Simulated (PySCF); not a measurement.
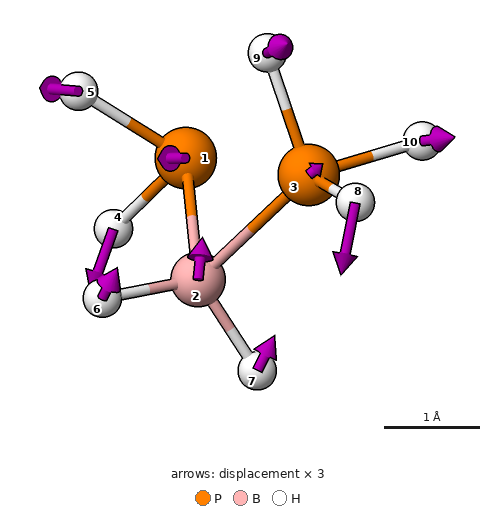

This is a relaxation of BP₂H₇. The starting structure is drawn; purple arrows show the displacements, 3 times their true length. The two geometries are superimposed by the best rigid fit.

The picture is a ball-and-stick view, seen from a free direction.

The start comes from GFN2-xTB. Its atoms were then displaced at random by about 0.01 Å.

Theory: PBE0-D3(BJ)/def2-SVP geometry optimisation, gas phase (PySCF). 

**Which element moves most?**

Hydrogen: up to 0.26 Å, against 0.17 Å for phosphorus.

**Describe the change and its energy.**

Over 6 geometry steps the energy falls by 4.76 kcal/mol. The largest move after the best rigid fit is that of H8, 0.26 Å. By element the largest moves are H 0.26 Å, P 0.17 Å, B 0.16 Å. Near-neighbour distances that change, for instance: P3–H8 1.356 → 1.417 Å, P1–H4 1.384 → 1.426 Å, P3–H9 1.379 → 1.417 Å, B2–H6 1.184 → 1.218 Å. Among the angles between lasting bonds that change: P1–B2–P3 95.7° → 105.4°, B2–P3–H8 127.2° → 117.9°, P3–B2–H7 107.2° → 101.7°.

Time and hardware: the PBE0-D3(BJ)/def2-SVP geometry optimisation behind this (10 atoms in its input) took 17 s on one thread of Arm Neoverse V1, with a peak memory of 0.36 GiB. The host was shared with other jobs, which can slow a run.
